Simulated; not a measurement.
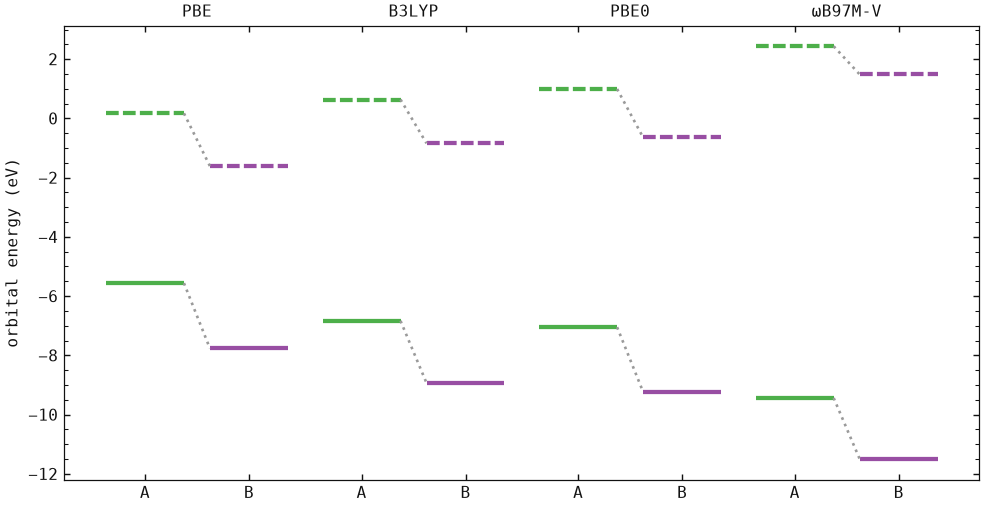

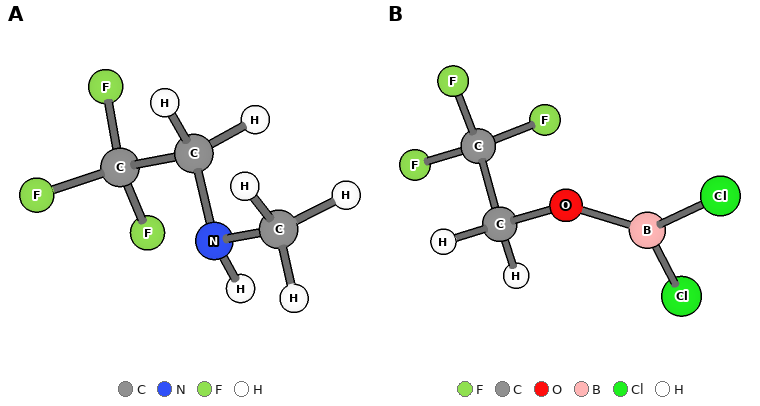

One change: A, C₃H₆F₃N (SMILES CNCC(F)(F)F), becomes B, C₂H₂BCl₂F₃O (SMILES FC(F)(F)COB(Cl)Cl). CH₄N (bound through N) on C is replaced by BOCl₂ (bound through O). HOMO (solid) and LUMO (dashed) computed in def2-TZVPP at PBE0-D4/def2-TZVP geometries, both minima by their frequencies, gas phase. Empty levels above zero depend strongly on the basis.

Q: What does the change do to HOMO and LUMO?

A: PBE: the HOMO falls by 2.21 eV, the LUMO falls by 1.78 eV, and the separation goes from 5.73 to 6.16 eV. B3LYP: the HOMO falls by 2.10 eV, the LUMO falls by 1.48 eV, and the separation goes from 7.47 to 8.09 eV. PBE0: the HOMO falls by 2.19 eV, the LUMO falls by 1.64 eV, and the separation goes from 8.04 to 8.59 eV. ωB97M-V: the HOMO falls by 2.06 eV, the LUMO falls by 0.95 eV, and the separation goes from 11.88 to 12.98 eV.

Q: Do the functionals agree on the effect?

A: They agree on the direction for both levels; the HOMO shift lies between −2.21 and −2.06 eV and the LUMO shift between −1.78 and −0.95 eV, while the separations themselves differ by up to 6.8 eV between functionals.

Caveats: one conformer of each flexible molecule.
